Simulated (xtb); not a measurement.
**Run report: C₂H₅BOSi, energy and gradient calculation**

- system: C₂H₅BOSi
- method: GFN0-xTB (xtb 6.7.1)

The geometry was optimised with GFN2-xTB.

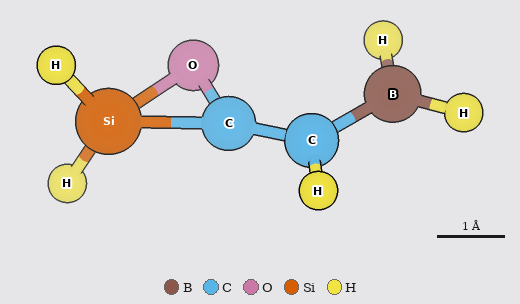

Fig. 1: The structure (ball-and-stick view, seen at a tilt).

### Results in brief

- outcome: converged
- electrons treated: 26
- total energy: −13.347059 hartree
- dispersion energy: −0.002435 hartree
- basis functions: 36
- largest force: 1.791 eV/Å
- HOMO: −10.47 eV
- LUMO: −7.97 eV
- dipole moment: 5.16 D
- hardware: 1 thread of Intel Xeon (Sapphire Rapids), 16 GiB of memory available, shared host
- peak memory: 0.067 GiB

### Input (input.xyz)
```
10

B     -1.94328300     0.46052000     0.74383900
C     -0.92771000     0.40155400    -0.40098000
C      0.31815500    -0.04464100    -0.25675600
O      1.01057300    -0.53426000     0.83616800
Si     2.04887100    -0.55739200    -0.50721100
H     -1.63631300     0.10253900     1.81310900
H     -3.02293800     0.86370100     0.53877700
H     -1.18606000     0.72715600    -1.40266200
H      3.09789000     0.43360300    -0.40367500
H      2.32371500    -1.90398000    -0.95770800
```

Command:
```bash
xtb input.xyz --grad --gfn 0 -c 0 > out.txt 2> xtb.err
```

### Log
```
* xtb version 6.7.1
   ID    Z sym.   atoms
    1    5 B      1
    2    6 C      2, 3
    3    8 O      4
    4   14 Si     5
    5    1 H      6-10

           -------------------------------------------------
          |                Calculation Setup                |
           -------------------------------------------------

          program call               : xtb input.xyz --grad --gfn 0 -c 0
          coordinate file            : input.xyz
          omp threads                :                     1

           -------------------------------------------------
          |                 G F N 0 - x T B                 |
           -------------------------------------------------

      * Hamiltonian:
        H0-scaling (s, p, d)           2.000000    2.486800    2.270000
        zeta-weighting                 1.000000
      * Dispersion:
        s8                             2.850000
        a1                             0.800000
        a2                             4.600000
        s9                             0.000000
      * Repulsion:
        kExp                           1.500000
        rExp                           1.000000
      * Coulomb:
        alpha                          0.000000
        third order                    atomic
        anisotropic                    false
      * Polar bond correction:
        rad-shift                      0.053700
        strength                      -0.012900
        en-exp                         3.484700
        en-scale                       0.509700

          ...................................................
          :                      SETUP                      :
          :.................................................:
          :  # basis functions                  36          :
          :  # atomic orbitals                  35          :
          :  # shells                           21          :
          :  # electrons                        26          :
          :  electronic temp.          300.0000000     K    :
          :  accuracy                    1.0000000          :
          :  -> integral cutoff          0.2500000E+02      :
          :  -> integral neglect         0.1000000E-07      :
          ...................................................
  Checking positiv definite overlap ...  done.

         #    Occupation            Energy/Eh            Energy/eV
      -------------------------------------------------------------
         1        2.0000           -0.6856435             -18.6573
       ...           ...                  ...                  ...
         7        2.0000           -0.4913858             -13.3713
         8        2.0000           -0.4895807             -13.3222
         9        2.0000           -0.4792311             -13.0405
        10        2.0000           -0.4745955             -12.9144
        11        2.0000           -0.4615173             -12.5585
        12        2.0000           -0.4155282             -11.3071
        13        2.0000           -0.3849280             -10.4744 (HOMO)
        14                         -0.2928436              -7.9687 (LUMO)
        15                         -0.2533466              -6.8939
        16                         -0.2082373              -5.6664
        17                         -0.2059266              -5.6035
        18                         -0.1518705              -4.1326
       ...                                ...                  ...
        35                          0.8657941              23.5595
      -------------------------------------------------------------
                  HL-Gap            0.0920844 Eh            2.5057 eV
             Fermi-level            0.0000000 Eh            0.0000 eV

 EHT (total)                   0 d,  0 h,  0 min,  0.002 sec
 EHT setup                      ...        0 min,  0.000 sec (  2.719%)
 Coordination number            ...        0 min,  0.000 sec (  1.176%)
 EEQ model density              ...        0 min,  0.000 sec (  1.468%)
 D4 Dispersion                  ...        0 min,  0.000 sec (  5.049%)
 Integral evaluation            ...        0 min,  0.001 sec ( 29.484%)
 Cholesky factorization         ...        0 min,  0.000 sec (  1.689%)
 Zeroth order Hamiltonian       ...        0 min,  0.000 sec ( 12.080%)
 Gradient calculation           ...        0 min,  0.001 sec ( 43.005%)

         :::::::::::::::::::::::::::::::::::::::::::::::::::::
         ::                     SUMMARY                     ::
         :::::::::::::::::::::::::::::::::::::::::::::::::::::
         :: total energy             -13.347058574734 Eh    ::
         :: gradient norm              0.051485877096 Eh/a0 ::
         :: HOMO-LUMO gap              2.505743899662 eV    ::
         ::.................................................::
         :: H0 energy                -13.428338601122 Eh    ::
         :: repulsion energy           0.174747180253 Eh    ::
         :: electrostat energy        -0.065367958644 Eh    ::
         :: -> Gsolv                   0.000000000000 Eh    ::
         ::    -> Gsasa                0.000000000000 Eh    ::
         ::    -> Gshift               0.000000000000 Eh    ::
         :: dispersion energy         -0.002434842352 Eh    ::
         :: short-range corr.         -0.025664352870 Eh    ::
         :: add. restraining           0.000000000000 Eh    ::
         :: total charge               0.000000000000 e     ::
         :::::::::::::::::::::::::::::::::::::::::::::::::::::

           -------------------------------------------------
          |                Property Printout                |
           -------------------------------------------------

    * Orbital Energies and Occupations

         #    Occupation            Energy/Eh            Energy/eV
      -------------------------------------------------------------
         1        2.0000           -0.6856435             -18.6573
         2        2.0000           -0.6235680             -16.9681
         3        2.0000           -0.5884069             -16.0114
         4        2.0000           -0.5652926             -15.3824
         5        2.0000           -0.5401108             -14.6972
         6        2.0000           -0.5143808             -13.9970
         7        2.0000           -0.4913858             -13.3713
         8        2.0000           -0.4895807             -13.3222
         9        2.0000           -0.4792311             -13.0405
        10        2.0000           -0.4745955             -12.9144
        11        2.0000           -0.4615173             -12.5585
        12        2.0000           -0.4155282             -11.3071
        13        2.0000           -0.3849280             -10.4744 (HOMO)
        14                         -0.2928436              -7.9687 (LUMO)
        15                         -0.2533466              -6.8939
        16                         -0.2082373              -5.6664
        17                         -0.2059266              -5.6035
        18                         -0.1518705              -4.1326
        19                         -0.1463090              -3.9813
        20                         -0.1223629              -3.3297
        21                         -0.0978919              -2.6638
        22                         -0.0896222              -2.4387
        23                         -0.0861202              -2.3435
        24                         -0.0641741              -1.7463
       ...                                ...                  ...
        35                          0.8657941              23.5595
      -------------------------------------------------------------
                  HL-Gap            0.0920844 Eh            2.5057 eV
             Fermi-level            0.0000000 Eh            0.0000 eV

     #   Z          covCN         q      C6AA      α(0)
     1   5 B        2.786    -0.108    39.922    10.301
     2   6 C        2.810    -0.111    32.485     9.308
     3   6 C        2.720    -0.014    29.918     8.925
     4   8 O        1.619    -0.411    20.914     6.185
     5  14 Si       3.495     0.548   138.687    22.004
     6   1 H        0.939     0.115     1.654     2.011
     7   1 H        0.939     0.076     2.018     2.221
     8   1 H        0.925     0.092     1.863     2.134
     9   1 H        0.922    -0.094     5.350     3.617
    10   1 H        0.922    -0.094     5.349     3.617

 Mol. C6AA /au·bohr⁶  :       1790.683063
 Mol. C8AA /au·bohr⁸  :      62008.439828
 Mol. α(0) /au        :         70.324186

Wiberg/Mayer (AO) data.
largest (>0.10) Wiberg bond orders for each atom

 ---------------------------------------------------------------------------
     #   Z sym  total        # sym  WBO       # sym  WBO       # sym  WBO
 ---------------------------------------------------------------------------
     1   5 B    2.961 --     2 C    1.034     7 H    0.892     6 H    0.891
     2   6 C    3.853 --     3 C    1.681     1 B    1.034     8 H    0.964
                             4 O    0.131
     3   6 C    3.813 --     2 C    1.681     4 O    1.145     5 Si   0.894
     4   8 O    2.388 --     3 C    1.145     5 Si   1.024     2 C    0.131
     5  14 Si   3.808 --     4 O    1.024    10 H    0.896     9 H    0.896
                             3 C    0.894
     6   1 H    0.889 --     1 B    0.891
     7   1 H    0.886 --     1 B    0.892
     8   1 H    0.998 --     2 C    0.964
     9   1 H    0.937 --     5 Si   0.896
    10   1 H    0.937 --     5 Si   0.896
 ---------------------------------------------------------------------------

Topologies differ in total number of bonds
Writing topology from bond orders to xtbtopo.mol

 dipole moment from electron density (au)
     X       Y       Z
   1.8275  -0.4175  -0.7782  total (Debye):    5.159

           -------------------------------------------------
          | TOTAL ENERGY              -13.347058574734 Eh   |
          | GRADIENT NORM               0.051485877096 Eh/α |
          | HOMO-LUMO GAP               2.505743899662 eV   |
           -------------------------------------------------

------------------------------------------------------------------------
------------------------------------------------------------------------
 total:
 *  cpu-time:     0 d,  0 h,  0 min,  0.011 sec
 * ratio c/w:     1.000 speedup
 SCF:
 *  cpu-time:     0 d,  0 h,  0 min,  0.002 sec
 * ratio c/w:     0.999 speedup
```

### Standard error
```
normal termination of xtb
```
